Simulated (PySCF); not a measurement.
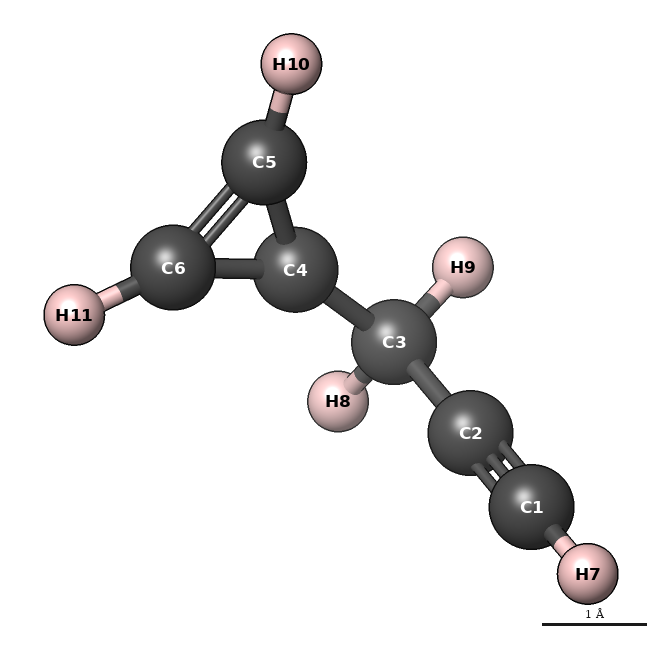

The atoms are numbered. The species has charge +1 and is a spin singlet. Computed geometry: PBE0-D3(BJ)/def2-SVP optimisation. No frequency run is at hand to confirm it as a minimum.

Which atoms are bonded, and how long are the bonds?

| bond | length (Å) | order |
| --- | --- | --- |
| C1–C2 | 1.209 | triple |
| C1–H7 | 1.078 | single |
| C2–C3 | 1.460 | single |
| C3–C4 | 1.475 | single |
| C3–H8 | 1.102 | single |
| C3–H9 | 1.102 | single |
| C4–C5 | 1.373 | aromatic |
| C4–C6 | 1.373 | aromatic |
| C5–C6 | 1.357 | aromatic |
| C5–H10 | 1.093 | single |
| C6–H11 | 1.093 | single |

Run time: the PBE0-D3(BJ)/def2-SVP geometry optimisation behind this (11 atoms in its input) took 28 s of wall time on one thread of Arm Neoverse V1, with a peak memory of 0.43 GiB. The host was shared, so the time is rough.
